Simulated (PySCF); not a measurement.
Run report: C3H16Si5, NMR shielding calculation

C3H16Si5, SMILES [SiH3][Si@@H]1C[SiH2]C[Si@H]([SiH3])C1, computed with GIAO X3LYP/pcSseg-1 NMR shielding, non-relativistic, IEF-PCM methanol (PySCF 2.14.0).

The geometry comes from this level: GFN2-xTB. Figures and captions count atoms from 1; the log counts them from 0 in places.

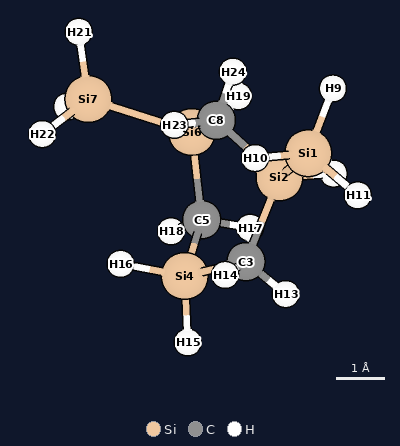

*The structure as given in the input (ball-and-stick view, seen at a tilt; atoms are numbered from 1 in the order of the input).*

Input file:
```
{"job": {"xc": "X3LYP", "basis": "pcSseg-1", "solvent": "methanol", "kind": "nmr", "pop": false}, "charge": 0, "multiplicity": 1}
Si     3.210158     1.936976    -0.555194
Si     1.525371     0.375272    -0.834324
C      1.723525    -1.079728     0.392084
Si     0.118515    -1.945614     0.934803
C     -1.145203    -1.805346    -0.472495
Si    -1.686496    -0.013059    -0.857008
Si    -3.489524     0.608869     0.451580
C     -0.196799     1.147966    -0.555258
H      3.077796     3.083802    -1.459122
H      3.246708     2.498490     0.800805
H      4.548722     1.386700    -0.791456
H      1.513241    -0.204005    -2.197351
H      2.387101    -1.814222    -0.063257
H      2.244647    -0.731470     1.283940
H      0.390724    -3.357668     1.249599
H     -0.415536    -1.298231     2.143889
H     -0.711912    -2.246281    -1.369645
H     -2.022504    -2.405518    -0.234994
H     -1.981195     0.046273    -2.308289
H     -4.664296    -0.245713     0.249609
H     -3.940932     1.978430     0.182260
H     -3.199701     0.559647     1.889636
H     -0.242249     1.515092     0.471839
H     -0.301897     2.029102    -1.188014
```

The first line tells a small driver script what to run in PySCF; the rest is the geometry in Å.

Run as:
```bash
OMP_NUM_THREADS=1 python <driver script> task.json out
```

What the program printed:
```
coarse grid: 21304 points
cycle   1  E = -1571.0631815689  dE =  1.768e-01  |g| = 6.227e-01  |ddm| = 4.400e+00
cycle   2  E = -1570.9945495186  dE =  6.863e-02  |g| = 7.814e-01  |ddm| = 1.209e+00
cycle   3  E = -1571.1594751792  dE = -1.649e-01  |g| = 6.280e-02  |ddm| = 7.989e-01
cycle   4  E = -1571.1606086182  dE = -1.133e-03  |g| = 2.046e-02  |ddm| = 1.132e-01
cycle   5  E = -1571.1607204290  dE = -1.118e-04  |g| = 3.872e-03  |ddm| = 3.102e-02
cycle   6  E = -1571.1607235574  dE = -3.128e-06  |g| = 1.792e-03  |ddm| = 5.767e-03
final grid: 179208 points
cycle   7  E = -1571.2029546142  dE = -2.138e-05  |g| = 5.705e-03  |ddm| = 2.670e-02
cycle   8  E = -1571.2029482141  dE =  6.400e-06  |g| = 7.461e-03  |ddm| = 1.331e-02
cycle   9  E = -1571.2029630455  dE = -1.483e-05  |g| = 5.406e-04  |ddm| = 7.524e-03
cycle  10  E = -1571.2029631107  dE = -6.522e-08  |g| = 6.100e-05  |ddm| = 6.549e-04
cycle  11  E = -1571.2029631115  dE = -7.935e-10  |g| = 2.676e-05  |ddm| = 1.214e-04
```

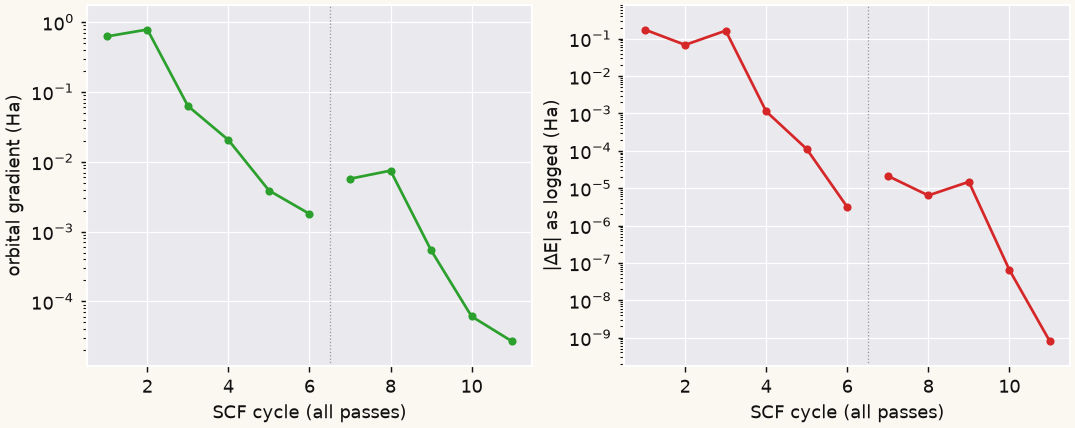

*Convergence of the self-consistent field: orbital gradient and size of the energy change against the SCF cycle. The dotted line marks the change from a coarse to the final integration grid.*

The first 6 cycles use a coarse grid, the final grid takes over at cycle 7, and the field converges after 11 cycles in all.

```
converged SCF energy = -1571.2029631115

GIAO shielding tensors (ppm)
atom      isotropic    diamagn.    paramagn.     s11        s22        s33       span
  0 Si     450.953     879.948    -428.995    436.027    442.469    474.363     38.337
  1 Si     377.809     881.859    -504.050    347.525    380.418    405.485     57.960
  2 C      193.864     257.265     -63.401    191.904    193.401    196.288      4.384
  3 Si     383.074     881.144    -498.069    355.484    372.157    421.582     66.098
  4 C      193.323     257.417     -64.094    185.531    192.834    201.602     16.071
  5 Si     376.754     881.293    -504.539    346.263    383.719    400.281     54.018
  6 Si     453.444     880.293    -426.849    437.393    448.870    474.069     36.676
  7 C      191.031     259.452     -68.420    182.532    190.355    200.207     17.674
  8 H       28.602      29.197      -0.595     25.004     26.509     34.293      9.289
  9 H       28.617      29.892      -1.274     25.363     27.116     33.373      8.010
 10 H       28.560      28.804      -0.245     25.032     26.309     34.337      9.305
 11 H       27.423      31.268      -3.846     24.610     25.932     31.726      7.116
 12 H       31.694      30.914       0.780     26.333     28.967     39.781     13.448
 13 H       31.794      32.629      -0.835     26.322     29.845     39.214     12.892
 14 H       27.378      29.776      -2.398     23.158     25.364     33.611     10.453
 15 H       27.646      31.879      -4.234     24.549     26.244     32.143      7.594
 16 H       31.453      32.464      -1.011     27.937     27.984     38.438     10.501
 17 H       31.981      30.648       1.332     26.416     29.245     40.281     13.865
 18 H       27.214      30.120      -2.906     24.336     24.843     32.462      8.126
 19 H       28.616      28.939      -0.324     24.997     26.263     34.588      9.591
 20 H       28.606      29.263      -0.658     25.018     26.477     34.321      9.303
 21 H       28.498      30.262      -1.764     24.998     27.582     32.915      7.917
 22 H       31.855      35.964      -4.109     27.241     31.087     37.238      9.997
 23 H       31.920      32.917      -0.997     25.747     30.155     39.858     14.110
```

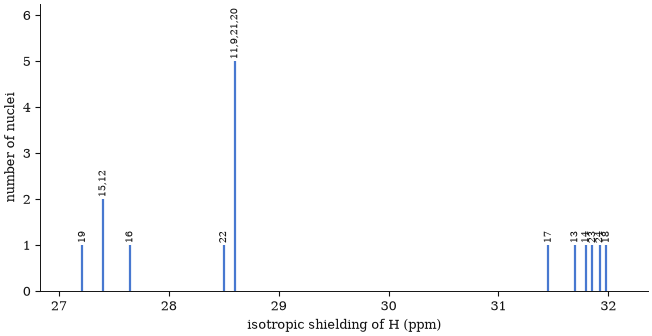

*Isotropic shieldings of the hydrogen nuclei in this fixed geometry, labelled by atom number; shielding grows to the right, so chemical shift grows to the left.*

The least shielded is H19 (27.2 ppm), the most shielded H18 (32.0 ppm).

Results in brief:

```json
{"quantity": "outcome", "value": "converged"}
{"quantity": "total energy", "value": "−1571.202963 hartree"}
{"quantity": "HOMO", "value": "−7.28 eV"}
{"quantity": "LUMO", "value": "0.00 eV"}
{"quantity": "dipole moment", "value": "0.70 D"}
{"quantity": "isotropic shielding, Si", "value": "376.8 to 453.4 ppm"}
{"quantity": "isotropic shielding, C", "value": "191.0 to 193.9 ppm"}
{"quantity": "isotropic shielding, H", "value": "27.2 to 32.0 ppm"}
{"quantity": "hardware", "value": "1 CPU thread, shared host"}
{"quantity": "wall time", "value": "93 s"}
{"quantity": "peak memory", "value": "1.4 GiB"}
```

Hardware: one thread of Arm Neoverse N1. The machine was shared with other jobs.
